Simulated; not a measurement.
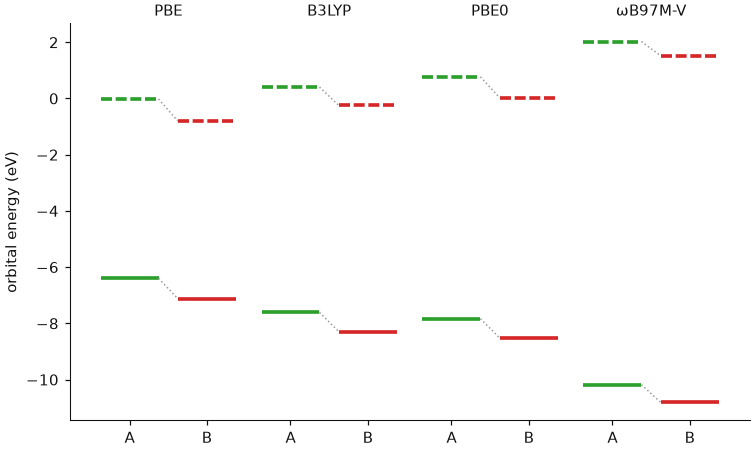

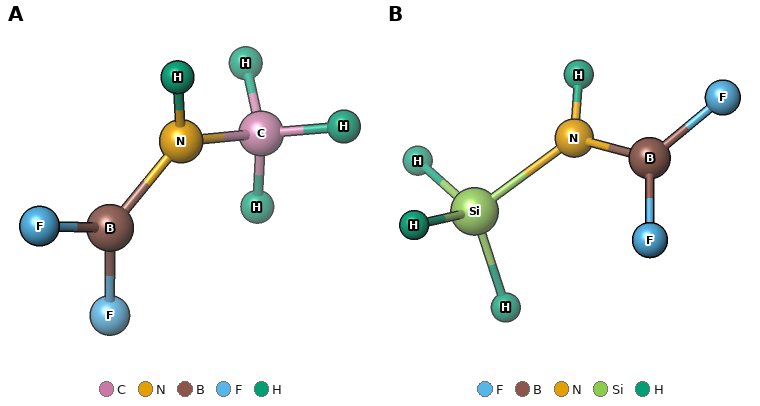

One change: A, CH₄BF₂N (SMILES CNB(F)F), becomes B, BSiNH₄F₂ (SMILES FB(F)N[SiH3]). CH₃ on N is replaced by SiH₃. HOMO (solid) and LUMO (dashed) computed in def2-TZVPP at PBE0-D4/def2-TZVP geometries, both minima by their frequencies, gas phase. Empty levels above zero depend strongly on the basis.

### What does the change do to HOMO and LUMO?

PBE: the HOMO falls by 0.72 eV, the LUMO falls by 0.79 eV, and the separation goes from 6.38 to 6.32 eV. B3LYP: the HOMO falls by 0.68 eV, the LUMO falls by 0.65 eV, and the separation goes from 8.02 to 8.05 eV. PBE0: the HOMO falls by 0.68 eV, the LUMO falls by 0.75 eV, and the separation goes from 8.61 to 8.54 eV. ωB97M-V: the HOMO falls by 0.63 eV, the LUMO falls by 0.51 eV, and the separation goes from 12.20 to 12.33 eV.

### Do the functionals agree on the effect?

They agree on the direction for both levels; the HOMO shift lies between −0.72 and −0.63 eV and the LUMO shift between −0.79 and −0.51 eV, while the separations themselves differ by up to 6.0 eV between functionals.

Note: one conformer of each flexible molecule.
